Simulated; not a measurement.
**Run report: PaF$_{4}$, geometry relaxation (part 1 of 3)**

PaF$_{4}$ (5 atoms in the cell), computed with DFT PBEsol+U, scalar-relativistic, plane waves, PAW, Ueff = 8 eV on Pa f, spin-polarised.

The structure was built on a prototype by a generator; it need not be a known phase. It belongs to a series of runs on one base structure; here: volume 17.454 Å³/atom. Figures and captions count atoms from 1; the log counts them from 0 in places.

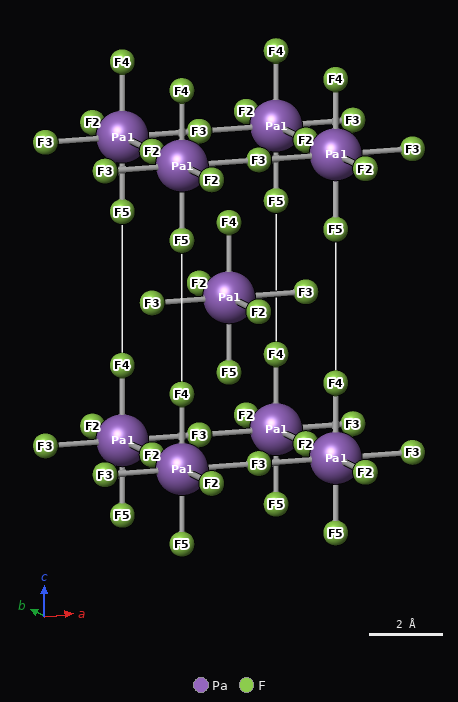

Figure 1. The starting structure (ball-and-stick view of the cell 2 times as large as that of the calculation, set on its symmetry axes, seen slightly off an axis; bonded neighbours outside the cell are drawn too; atoms are numbered from 1 in the order of the input). Near neighbours in the crystal (not all of them lie inside the picture): Pa has 6 F at 2.10 to 2.27 Å; F has 2 Pa at 2.27 Å; F has 1 Pa at 2.10 Å.

**Input**
```yaml
crystal:
  lattice:
    - [-2.2663768739, 2.2663768739, 4.2475868727]
    - [2.2663768739, -2.2663768739, 4.2475868727]
    - [2.2663768739, 2.2663768739, -4.2475868727]
  atoms:
    - { symbol: Pa, position: [0.0, 0.0, 0.0], spin: 0.84 }
    - { symbol: F, position: [0.5, 0.0, 0.5] }
    - { symbol: F, position: [0.0, 0.5, 0.5] }
    - { symbol: F, position: [0.2469979517, 0.2469979517, 0.0] }
    - { symbol: F, position: [0.7530020483, 0.7530020483, 0.0] }
basis:
  ecutwfc: 420
  ecutrho_ratio: 4
kpoints:
  mp_grid: { grid: [6, 6, 6] }
hamiltonian:
  xc: pbesol
  hubbard:
    sites:
      - { species: Pa, l: f, u_eff: 8.0, starting_ns: start.occupation_matrices }
    ns_hold: { iters: 6 }
scf:
  occupations: { method: gaussian, width: 0.05 }
  lower_state_search: "off"
output:
  forces: true
  stress: true
  eigenvalues: true
  populations: true
magnetization:
  spin_polarized: true
relax:
  f_tol: 0.04
  max_steps: 40
  cell: { stress_tol: 0.4, fix: [volume] }
```

Machine: 4 threads of Intel Xeon @ 3.00GHz (Skylake/Cascade Lake), 12 GiB of memory available, shared host.

Command:
```bash
dft run input.yaml --threads 4 --pin off --max-ram 6144MiB --backend cpu --events-out ev --progress --plain --runs-dir out
```

**The program's output**
```
Pa: projections on atomic orbitals take those of the free atom [Xe 4f14 5d10] 5f2 6s2 6p6 6d1 7s2, of charge +0.00 (hamiltonian.pseudopotentials.projection_atoms); the dataset's partial waves leave at most 6.5e-5 of an orbital's norm unspanned inside its sphere
F: projections on atomic orbitals take those of the free atom [He] 2s2 2p5, of charge +0.00 (hamiltonian.pseudopotentials.projection_atoms); the dataset's partial waves leave at most 1.6e-8 of an orbital's norm unspanned inside its sphere
hamiltonian.hubbard.sites[].starting_ns: atoms 0 take their starting occupation matrices from start.occupation_matrices, whose run converged (SHA-256 )
band count auto-derived: 30, from the close of a first SCF at 26 (N_el = 41.0; filled up to band 21; 26 by the electrons, moments and atoms)
Engine: dft, x86_64-unknown-linux-gnu
Pseudopotentials: kind: paw
Pseudopotential: Pa, paw, valence charge 13, recommended cutoff 420 eV (normal), Pa.paw
Pseudopotential: F, paw, valence charge 7, recommended cutoff 420 eV (normal), F.paw
Functional definition: PBEsol
  exchange = pbesol_x
  correlation = pbesol_c
Crystal: 5 atoms, lattice volume = 87.270 Å³
Basis set: ecut = 420 eV, 1695 PW (Γ), exchange–correlation on 72×72×72 points (8 copies of the dense FFT grid, shifted against one another)
Bands: 26, of which v1, the nominal top of the filled ones, is band 21 counted from 1 (20 counted from 0)
Symmetry: 16 space group operations
Space group: I4/mmm (ITA 139), of the structure as read, at distance tolerance 4.4e-5 Å
Magnetic group: BNS 139.531 (UNI 1191), of the structure as read, at distance tolerance 4.4e-5 Å
k-points: 30 of 216
Non-local potential: Pa, projectors of the file, l = 0: 3, l = 1: 2, l = 2: 2, l = 3: 3
Non-local potential: F, projectors of the file, l = 0: 2, l = 1: 2, l = 2: 1
PAW form: soft (Blöchl's): semilocal exchange-correlation on the pseudo side does not see the compensation charge
PAW frozen core: Pa, regenerated for the run's functional, and the local potential with it (the file was generated under x = pbe(κ = 0.804, μ = 0.2195149727645171), c = pbe(β = 0.06672455060314922))
PAW frozen core: F, regenerated for the run's functional, and the local potential with it (the file was generated under x = pbe(κ = 0.804, μ = 0.2195149727645171), c = pbe(β = 0.06672455060314922))
PAW one-centre angular grid: Pa, 590 points (default); XC on 64 Gauss nodes
PAW one-centre angular grid: F, 110 points (default); XC on 64 Gauss nodes
Initial density: superposition of atomic densities (chi_scale 0.1, normalization cell, long waves kept (reshape's long-wave potential 0.00 eV rms))
Starting moments: Σ|m| = 0.84 μB on 1 of 5 sites
Initial wavefunctions: pseudopotential atomic-orbital guess
Functional: x = pbesol(κ = 0.804, μ = 0.12345679012345678), c = pbesol(β = 0.046)
SCF iter   1: F=—  HF=-16674.875454 eV  |F-HF|=—  |Δ(HF+E_count)|=         —  Δρ=5.83e-2 (↑5.83e-2 ↓3.89e-2)  dr2=8.47e0  dr2_m=3.71e-1  M=1.000 μB ∫|m|=1.158 μB  β_m=1.00  ethr=3.10e-3  ⟨swp⟩=4.7  Hψ=6577  notcnv=0
preconditioner: auto → none  [insulator: Δε(μ)=4.392 eV  Ē_g=12.774 eV  σ=0.050 eV  W_gap=1.00  n_scr=14 (ndim 8)  ℏωp=24.8 eV  f_vac=0.039  D(μ)=0.00/eV (n_scr^D=0)  ε∞_Penn≈4.8]
SCF iter   2: F=—  HF=-16673.120457 eV  |F-HF|=—  |Δ(HF+E_count)|=    1.75e0  Δρ=1.97e-2 (↑1.97e-2 ↓1.56e-2)  dr2=8.37e-1  dr2_m=7.71e-3  M=1.000 μB ∫|m|=1.104 μB  β_m=1.00  ethr=3.10e-3  ⟨swp⟩=3.1  Hψ=3790  notcnv=0  defer=72
SCF iter   3: F=—  HF=-16673.052812 eV  |F-HF|=—  |Δ(HF+E_count)|=   6.76e-2  Δρ=1.07e-2 (↑1.07e-2 ↓8.97e-3)  dr2=2.02e-1  dr2_m=1.35e-3  M=1.000 μB ∫|m|=1.113 μB  β_m=1.00  ethr=2.04e-3  ⟨swp⟩=2.4  Hψ=2562  notcnv=0  defer=73
SCF iter   4: F=—  HF=-16673.101756 eV  |F-HF|=—  |Δ(HF+E_count)|=   4.89e-2  Δρ=5.17e-3 (↑5.17e-3 ↓4.58e-3)  dr2=2.83e-2  dr2_m=2.11e-4  M=1.000 μB ∫|m|=1.115 μB  β_m=0.30  ethr=4.93e-4  ⟨swp⟩=4.7  Hψ=3461  notcnv=0  defer=77
Mixer restart at iter 4: flushing history
spin-set hold released at iteration 4 (site moments contracting): the magnetisation degrees of freedom join the quasi-Newton model from the next iteration; the mixer history was flushed
SCF iter   5: F=—  HF=-16673.123534 eV  |F-HF|=—  |Δ(HF+E_count)|=   2.18e-2  Δρ=3.19e-3 (↑3.19e-3 ↓2.74e-3)  dr2=1.20e-2  dr2_m=1.03e-4  M=1.000 μB ∫|m|=1.115 μB  β_m=0.60  ethr=6.90e-5  ⟨swp⟩=2.5  Hψ=2100  notcnv=0  defer=80
SCF iter   6: F=—  HF=-16673.151892 eV  |F-HF|=—  |Δ(HF+E_count)|=   2.84e-2  Δρ=2.80e-3 (↑2.80e-3 ↓2.64e-3)  dr2=1.75e-2  dr2_m=1.36e-5  M=1.000 μB ∫|m|=1.119 μB  β_m=0.47  ethr=2.93e-5  ⟨swp⟩=3.3  Hψ=3050  notcnv=0  defer=80
SCF iter   7: F=—  HF=-16673.147637 eV  |F-HF|=—  |Δ(HF+E_count)|=   4.26e-3  Δρ=1.70e-4 (↑1.70e-4 ↓1.52e-4)  dr2=4.18e-5  dr2_m=3.14e-6  M=1.000 μB ∫|m|=1.118 μB  β_m=0.47  ethr=2.93e-5  ⟨swp⟩=2.6  Hψ=3004  notcnv=0  defer=82
Mixer restart at iter 7: flushing history
SCF iter   8: F=—  HF=-16673.147829 eV  |F-HF|=—  |Δ(HF+E_count)|=         —  Δρ=1.20e-4 (↑1.20e-4 ↓9.45e-5)  dr2=1.72e-5  dr2_m=1.96e-6  M=1.000 μB ∫|m|=1.118 μB  β_m=0.47  ethr=1.02e-7  ⟨swp⟩=2.5  Hψ=2776  notcnv=0  defer=81
SCF iter   9: F=—  HF=-16673.148119 eV  |F-HF|=—  |Δ(HF+E_count)|=   2.90e-4  Δρ=7.07e-5 (↑7.07e-5 ↓4.43e-5)  dr2=6.10e-6  dr2_m=7.06e-7  M=1.000 μB ∫|m|=1.119 μB  β_m=0.73  ethr=4.20e-8  ⟨swp⟩=2.1  Hψ=2712  notcnv=0  defer=81
SCF iter  10: F=—  HF=-16673.148262 eV  |F-HF|=—  |Δ(HF+E_count)|=   1.43e-4  Δρ=9.17e-5 (↑9.03e-5 ↓9.17e-5)  dr2=1.97e-5  dr2_m=1.72e-8  M=1.000 μB ∫|m|=1.119 μB  β_m=0.55  ethr=1.49e-8  ⟨swp⟩=3.0  Hψ=3201  notcnv=0  defer=81
SCF iter  11: F=—  HF=-16673.148257 eV  |F-HF|=—  |Δ(HF+E_count)|=   5.29e-6  Δρ=1.41e-5 (↑1.41e-5 ↓9.36e-6)  dr2=2.12e-7  dr2_m=1.86e-8  M=1.000 μB ∫|m|=1.119 μB  β_m=0.67  ethr=1.49e-8  ⟨swp⟩=3.0  Hψ=2915  notcnv=0  defer=81
SCF iter  12: F=-16673.148257 eV  HF=-16673.148257 eV  |F-HF|=5.27e-8  |Δ(HF+E_count)|=   3.07e-8  Δρ=6.66e-6 (↑4.14e-6 ↓6.66e-6)  dr2=6.31e-8  dr2_m=2.11e-9  M=1.000 μB ∫|m|=1.119 μB  ethr=2.44e-10  ⟨swp⟩=12.4  Hψ=8452  notcnv=0
SCF 1, on 26 bands, converged in 12 iterations: F = -16673.148257 eV; the run's SCF on all bands comes behind
  greatest PAW one-centre occupation: 0.987 electrons in one spin orbital (limit 2), on the Pa atom at site 0 (counted from 0), in its partial waves of l = 0
Bands: 30, of which v1, the nominal top of the filled ones, is band 21 counted from 1 (20 counted from 0)
Initial density: handed on by an earlier stage of this run
Starting moments: Σ|m| = 0.84 μB on 1 of 5 sites; this step starts from the density that it was given
iter 1 solved again at ethr=1.29e-7 eV; its pass at ethr=3.10e-3 eV (dr2=5.28e-5 eV) is discarded
SCF iter   1: F=—  HF=-16673.148257 eV  |F-HF|=—  |Δ(HF+E_count)|=         —  Δρ=6.87e-6 (↑4.40e-6 ↓6.87e-6)  dr2=6.72e-8  dr2_m=2.13e-9  M=1.000 μB ∫|m|=1.119 μB  β_m=0.30  ethr=1.29e-7  ⟨swp⟩=3.4  Hψ=12647  notcnv=0
preconditioner: auto → none  [insulator: Δε(μ)=6.227 eV  Ē_g=15.835 eV  σ=0.050 eV  W_gap=1.00  n_scr=14 (ndim 8)  ℏωp=24.8 eV  f_vac=0.160  D(μ)=0.00/eV (n_scr^D=0)  ε∞_Penn≈3.5]
SCF iter   2: F=-16673.148257 eV  HF=-16673.148257 eV  |F-HF|=2.03e-9  |Δ(HF+E_count)|=   3.95e-8  Δρ=1.75e-6 (↑1.75e-6 ↓1.49e-6)  dr2=1.05e-9  dr2_m=1.38e-9  M=1.000 μB ∫|m|=1.119 μB  ethr=1.64e-10  ⟨swp⟩=7.0  Hψ=7233  notcnv=0
SCF 2 converged in 2 iterations: F = -16673.148257 eV  dr2 = 1.05e-9
relax step   1: F+E_penalty+E_count = -16673.14825663 eV  Δ(F+E_penalty+E_count) = +0.000e0 eV  max|allowed force component| = 8.108e-1 eV/Å  Δτ_max = 0.0000 Å  P = +3.898 GPa  Ω = 87.270 Å³  fix = [volume]  reactions: volume +3.898 GPa  (14 SCF iters, dr2 threshold 1.00e-7 eV, accepted)
Basis set: ecut = 420 eV, 1701 PW (Γ), exchange–correlation on 72×72×72 points (8 copies of the dense FFT grid, shifted against one another)
Initial wavefunctions: those handed on with the density
iter 1 solved again at ethr=1.74e-4 eV; its pass at ethr=3.10e-3 eV (dr2=7.14e-2 eV) is discarded
SCF iter   1: F=—  HF=-16673.211493 eV  |F-HF|=—  |Δ(HF+E_count)|=         —  Δρ=6.09e-3 (↑6.09e-3 ↓5.05e-3)  dr2=7.10e-2  dr2_m=1.36e-3  M=1.000 μB ∫|m|=1.116 μB  β_m=0.30  ethr=1.74e-4  ⟨swp⟩=1.0  Hψ=9911  notcnv=0
preconditioner: auto → none  [insulator: Δε(μ)=6.252 eV  Ē_g=15.542 eV  σ=0.050 eV  W_gap=1.00  n_scr=14 (ndim 8)  ℏωp=24.8 eV  f_vac=0.138  D(μ)=0.00/eV (n_scr^D=0)  ε∞_Penn≈3.6]
SCF iter   2: F=—  HF=-16673.195397 eV  |F-HF|=—  |Δ(HF+E_count)|=   1.61e-2  Δρ=4.06e-3 (↑4.06e-3 ↓3.26e-3)  dr2=1.68e-2  dr2_m=7.23e-4  M=1.000 μB ∫|m|=1.119 μB  β_m=0.40  ethr=1.73e-4  ⟨swp⟩=2.7  Hψ=3047  notcnv=0  defer=1
SCF iter   3: F=—  HF=-16673.193108 eV  |F-HF|=—  |Δ(HF+E_count)|=   2.29e-3  Δρ=1.71e-3 (↑1.71e-3 ↓1.31e-3)  dr2=3.03e-3  dr2_m=1.90e-4  M=1.000 μB ∫|m|=1.119 μB  β_m=0.42  ethr=4.11e-5  ⟨swp⟩=2.2  Hψ=3358  notcnv=0  defer=59
SCF iter   4: F=—  HF=-16673.193277 eV  |F-HF|=—  |Δ(HF+E_count)|=   1.69e-4  Δρ=5.93e-4 (↑5.93e-4 ↓4.50e-4)  dr2=1.90e-4  dr2_m=3.10e-5  M=1.000 μB ∫|m|=1.120 μB  β_m=0.56  ethr=7.40e-6  ⟨swp⟩=2.0  Hψ=2770  notcnv=0  defer=59
SCF iter   5: F=—  HF=-16673.193402 eV  |F-HF|=—  |Δ(HF+E_count)|=   1.25e-4  Δρ=1.32e-4 (↑1.32e-4 ↓1.22e-4)  dr2=2.47e-5  dr2_m=1.08e-6  M=1.000 μB ∫|m|=1.120 μB  β_m=0.52  ethr=4.63e-7  ⟨swp⟩=2.0  Hψ=2856  notcnv=0  defer=57
SCF iter   6: F=—  HF=-16673.193400 eV  |F-HF|=—  |Δ(HF+E_count)|=   2.05e-6  Δρ=5.13e-5 (↑5.13e-5 ↓5.04e-5)  dr2=2.59e-6  dr2_m=2.73e-7  M=1.000 μB ∫|m|=1.120 μB  β_m=0.53  ethr=6.03e-8  ⟨swp⟩=2.0  Hψ=2788  notcnv=0  defer=57
SCF iter   7: F=—  HF=-16673.193400 eV  |F-HF|=—  |Δ(HF+E_count)|=   7.56e-8  Δρ=1.37e-5 (↑1.26e-5 ↓1.37e-5)  dr2=9.97e-8  dr2_m=3.71e-8  M=1.000 μB ∫|m|=1.120 μB  β_m=0.53  ethr=1.22e-9  ⟨swp⟩=7.5  Hψ=8097  notcnv=0
Mixer restart at iter 7: flushing history
SCF iter   8: F=—  HF=-16673.193402 eV  |F-HF|=—  |Δ(HF+E_count)|=         —  Δρ=7.78e-6 (↑6.26e-6 ↓7.78e-6)  dr2=3.47e-8  dr2_m=1.62e-8  M=1.000 μB ∫|m|=1.120 μB  β_m=0.53  ethr=2.43e-10  ⟨swp⟩=2.2  Hψ=2568  notcnv=0
SCF iter   9: F=—  HF=-16673.194400 eV  |F-HF|=—  |Δ(HF+E_count)|=   9.98e-4  Δρ=7.69e-5 (↑7.69e-5 ↓6.17e-5)  dr2=1.99e-5  dr2_m=5.29e-8  M=1.000 μB ∫|m|=1.119 μB  β_m=0.77  ethr=8.47e-11  ⟨swp⟩=7.0  Hψ=7736  notcnv=0
SCF iter  10: F=—  HF=-16673.194793 eV  |F-HF|=—  |Δ(HF+E_count)|=   3.93e-4  Δρ=2.63e-4 (↑2.63e-4 ↓2.55e-4)  dr2=1.96e-4  dr2_m=1.07e-7  M=1.000 μB ∫|m|=1.119 μB  β_m=0.55  ethr=8.47e-11  ⟨swp⟩=5.3  Hψ=5638  notcnv=0
iter 11 did not close the SCF: its close was put off for a magnetic moment that had not settled (scf_convergence_deferred on its scf_iter line)
SCF iter  11: F=-16673.194750 eV  HF=-16673.194750 eV  |F-HF|=2.06e-7  |Δ(HF+E_count)|=   4.26e-5  Δρ=1.66e-5 (↑1.66e-5 ↓1.52e-5)  dr2=4.70e-7  dr2_m=1.50e-8  M=1.000 μB ∫|m|=1.119 μB  β_m=0.58  ethr=8.47e-11  ⟨swp⟩=4.0  Hψ=9951  notcnv=0
SCF iter  12: F=-16673.194750 eV  HF=-16673.194750 eV  |F-HF|=4.58e-8  |Δ(HF+E_count)|=   8.81e-8  Δρ=8.51e-6 (↑8.51e-6 ↓8.33e-6)  dr2=1.07e-7  dr2_m=4.31e-9  M=1.000 μB ∫|m|=1.119 μB  ethr=8.47e-11  ⟨swp⟩=2.7  Hψ=6880  notcnv=0
SCF 3 converged in 12 iterations: F = -16673.194750 eV  dr2 = 1.07e-7
  greatest PAW one-centre occupation: 0.986 electrons in one spin orbital (limit 2), on the Pa atom at site 0 (counted from 0), in its partial waves of l = 0
relax step   2: F+E_penalty+E_count = -16673.19475006 eV  Δ(F+E_penalty+E_count) = -4.649e-2 eV  max|allowed force component| = 2.496e-1 eV/Å  Δτ_max = 0.1354 Å  P = -2.373 GPa  Ω = 87.270 Å³  energy of the carried Pulay correction = +1.773e-15 eV  fix = [volume]  reactions: volume -2.373 GPa  (12 SCF iters, dr2 threshold 5.00e-7 eV, accepted)
Basis set: ecut = 420 eV, 1685 PW (Γ), exchange–correlation on 72×72×72 points (8 copies of the dense FFT grid, shifted against one another)
iter 1 solved again at ethr=1.92e-5 eV; its pass at ethr=3.10e-3 eV (dr2=7.88e-3 eV) is discarded
SCF iter   1: F=—  HF=-16673.207790 eV  |F-HF|=—  |Δ(HF+E_count)|=         —  Δρ=2.45e-3 (↑2.45e-3 ↓2.03e-3)  dr2=7.81e-3  dr2_m=3.21e-4  M=1.000 μB ∫|m|=1.120 μB  β_m=0.30  ethr=1.92e-5  ⟨swp⟩=1.6  Hψ=9818  notcnv=0
preconditioner: auto → none  [insulator: Δε(μ)=6.045 eV  Ē_g=15.415 eV  σ=0.050 eV  W_gap=1.00  n_scr=14 (ndim 8)  ℏωp=24.8 eV  f_vac=0.135  D(μ)=0.00/eV (n_scr^D=0)  ε∞_Penn≈3.6]
SCF iter   2: F=—  HF=-16673.206540 eV  |F-HF|=—  |Δ(HF+E_count)|=   1.25e-3  Δρ=1.53e-3 (↑1.53e-3 ↓1.18e-3)  dr2=1.98e-3  dr2_m=1.68e-4  M=1.000 μB ∫|m|=1.119 μB  β_m=0.40  ethr=1.91e-5  ⟨swp⟩=2.0  Hψ=2715  notcnv=0
SCF iter   3: F=—  HF=-16673.206493 eV  |F-HF|=—  |Δ(HF+E_count)|=   4.73e-5  Δρ=6.74e-4 (↑6.74e-4 ↓5.16e-4)  dr2=4.43e-4  dr2_m=4.22e-5  M=1.000 μB ∫|m|=1.119 μB  β_m=0.43  ethr=4.82e-6  ⟨swp⟩=2.0  Hψ=2505  notcnv=0
SCF iter   4: F=—  HF=-16673.206553 eV  |F-HF|=—  |Δ(HF+E_count)|=   6.05e-5  Δρ=1.72e-4 (↑1.72e-4 ↓1.39e-4)  dr2=1.67e-5  dr2_m=4.31e-6  M=1.000 μB ∫|m|=1.119 μB  β_m=0.58  ethr=1.08e-6  ⟨swp⟩=2.0  Hψ=2789  notcnv=0
SCF iter   5: F=—  HF=-16673.206568 eV  |F-HF|=—  |Δ(HF+E_count)|=   1.42e-5  Δρ=3.42e-5 (↑3.42e-5 ↓3.12e-5)  dr2=1.78e-6  dr2_m=1.46e-7  M=1.000 μB ∫|m|=1.119 μB  β_m=0.56  ethr=4.06e-8  ⟨swp⟩=2.1  Hψ=2983  notcnv=0
SCF iter   6: F=—  HF=-16673.206568 eV  |F-HF|=—  |Δ(HF+E_count)|=   6.27e-8  Δρ=1.68e-5 (↑1.57e-5 ↓1.68e-5)  dr2=3.86e-7  dr2_m=2.38e-8  M=1.000 μB ∫|m|=1.119 μB  β_m=0.51  ethr=4.34e-9  ⟨swp⟩=2.1  Hψ=2868  notcnv=0
SCF iter   7: F=—  HF=-16673.206568 eV  |F-HF|=—  |Δ(HF+E_count)|=   6.08e-8  Δρ=5.20e-6 (↑4.03e-6 ↓5.20e-6)  dr2=1.84e-8  dr2_m=5.43e-9  M=1.000 μB ∫|m|=1.119 μB  β_m=0.51  ethr=9.41e-10  ⟨swp⟩=2.3  Hψ=5877  notcnv=0
Mixer restart at iter 7: flushing history
SCF iter   8: F=—  HF=-16673.206568 eV  |F-HF|=—  |Δ(HF+E_count)|=         —  Δρ=3.05e-6 (↑1.87e-6 ↓3.05e-6)  dr2=3.75e-9  dr2_m=2.72e-9  M=1.000 μB ∫|m|=1.119 μB  β_m=0.51  ethr=4.49e-11  ⟨swp⟩=2.0  Hψ=2681  notcnv=0
SCF iter   9: F=—  HF=-16673.206609 eV  |F-HF|=—  |Δ(HF+E_count)|=   4.14e-5  Δρ=7.90e-6 (↑7.90e-6 ↓7.18e-6)  dr2=2.10e-7  dr2_m=7.53e-10  M=1.000 μB ∫|m|=1.119 μB  β_m=0.76  ethr=9.14e-12  ⟨swp⟩=4.8  Hψ=5920  notcnv=0
SCF iter  10: F=—  HF=-16673.206623 eV  |F-HF|=—  |Δ(HF+E_count)|=   1.42e-5  Δρ=2.73e-5 (↑2.73e-5 ↓2.64e-5)  dr2=1.95e-6  dr2_m=1.23e-9  M=1.000 μB ∫|m|=1.119 μB  β_m=0.54  ethr=9.14e-12  ⟨swp⟩=7.0  Hψ=8075  notcnv=0
SCF iter  11: F=-16673.206624 eV  HF=-16673.206624 eV  |F-HF|=9.86e-10  |Δ(HF+E_count)|=   3.72e-7  Δρ=2.85e-6 (↑2.82e-6 ↓2.85e-6)  dr2=1.77e-8  dr2_m=2.27e-10  M=1.000 μB ∫|m|=1.119 μB  ethr=9.14e-12  ⟨swp⟩=1.5  Hψ=6572  notcnv=0
SCF 4 converged in 11 iterations: F = -16673.206624 eV  dr2 = 1.77e-8
relax step   3: F+E_penalty+E_count = -16673.20662384 eV  Δ(F+E_penalty+E_count) = -1.187e-2 eV  max|allowed force component| = 1.411e-1 eV/Å  Δτ_max = 0.0435 Å  P = -0.699 GPa  Ω = 87.270 Å³  energy of the carried Pulay correction = -2.770e-16 eV  fix = [volume]  reactions: volume -0.699 GPa  (11 SCF iters, dr2 threshold 5.00e-7 eV, accepted)
iter 1 solved again at ethr=4.42e-7 eV; its pass at ethr=3.10e-3 eV (dr2=1.81e-4 eV) is discarded
```

Run time: the PBEsol+U fixed-volume relaxation behind this (5 atoms in its input) needed 19 s (wall time) on 4 threads of Intel Xeon Platinum 8223CL (Skylake/Cascade Lake). The machine was shared, and the program was a development build.
